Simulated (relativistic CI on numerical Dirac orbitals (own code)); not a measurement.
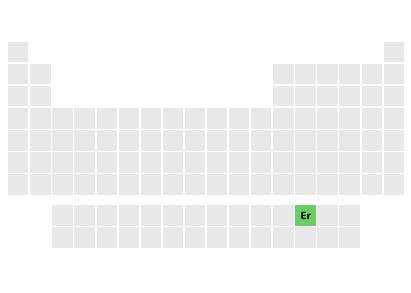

Fig. 1: The place of erbium in the periodic table.

# Relativistic CI calculation, with input and output: Er⁺

Er⁺. Level asked for: Dirac-Coulomb-Breit CI, KLI orbitals optimised for each configuration, model QED (radiative potential, 1s self-energy scaled to tabulated hydrogen-like ionisation energies), numerical settings as typed (relativistic CI on numerical Dirac orbitals, in-house).

## Input
```
atom Er  Z=68  charge=2  electrons=66
nucleus A=166  rms_radius_fm=5.2516
hamiltonian dirac-coulomb  breit=on  qed=on  c_scale=1
orbitals kli  potential=per-configuration
slater_scale 1
correlation none
mixing on
grid step=0.0125 r_max=129.7
scf mixing=0.4 start=green max_iterations=74 tolerance=2e-08 node_fill=0.05
configurations
  [Xe] 4f12 6s
end
```

The run was one of a batch that the task file lists, launched with:
```bash
python <driver script> task.json out
```

The program writes its results to a structured record and prints no log; tables and figures of this report are taken from that record.

## Outcome

| quantity | value |
| --- | --- |
| outcome | refused by the program |
| hardware | 1 CPU thread, shared host |

## Diagnosis

The input is odd on purpose: charge. The program refused the input; the driver noted: configuration [Xe] 4f12 6s has 67 electrons, the ion has 66.
